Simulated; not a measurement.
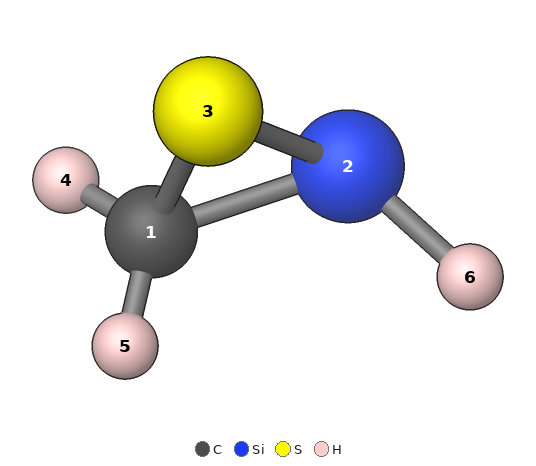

Atoms carry their numbers in the input. The species is neutral and a spin doublet. Computed geometry: PBE0-D4/def2-TZVP optimisation. No frequency run is at hand to confirm it as a minimum.

Give these bond angles: Si2–C1–S3, Si2–C1–H4, Si2–C1–H5, S3–C1–H4, S3–C1–H5, H4–C1–H5, C1–Si2–S3, C1–Si2–H6, S3–Si2–H6, C1–S3–Si2.

```csv
angle,degrees
Si2–C1–S3,68.2
Si2–C1–H4,118.8
Si2–C1–H5,121.5
S3–C1–H4,112.9
S3–C1–H5,113.1
H4–C1–H5,113.5
C1–Si2–S3,56.1
C1–Si2–H6,117.7
S3–Si2–H6,116.3
C1–S3–Si2,55.7
```

Run time: the PBE0-D4/def2-TZVP relaxation behind this (6 atoms in its input) took 18 s on 2 threads of Arm Neoverse V2. The host was shared, and the program was a development build.
